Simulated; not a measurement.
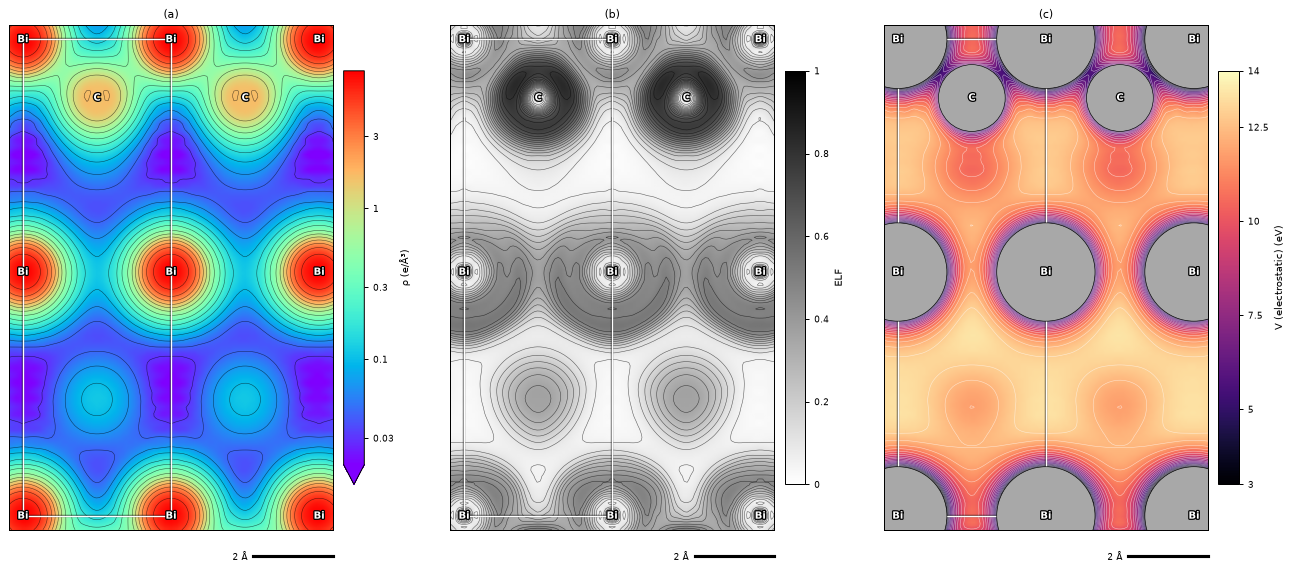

*Bi₄C₃. (a) valence pseudo-density; (b) ELF; (c) electrostatic potential energy of an electron on the (010) plane of the conventional cell. Grey discs cover the atomic cores in the potential map.*

Space group P-4m2; a structure generated by program, which may or may not match a known phase.

Method: DFT PBE, scalar-relativistic, plane waves, PAW.

The density is the valence pseudo-density of a PAW calculation; it isn't the true density close to the nuclei.

> What do the fields say about this system?

The plane passes through Bi and C nuclei.
Bi–C (2.37 Å): ρ at the midpoint is about 0.54 e/Å³; the ELF peaks at about 0.85 in the valence shell of C, 0.7 Å from its nucleus, and is about 0.40 at the midpoint.
Between the atoms the lowest density in this plane is 0.02 e/Å³.
Outside the cores the potential energy rises away from the atoms and is highest about 2.4 Å from the nearest atoms; its zero is arbitrary.

Time and hardware: the PBE cell relaxation behind this (7 atoms in its input) took 10 min of wall time on one thread of Arm Neoverse N1, with a peak memory of 0.65 GiB. The host was shared, so the time is rough. The program was a development build.
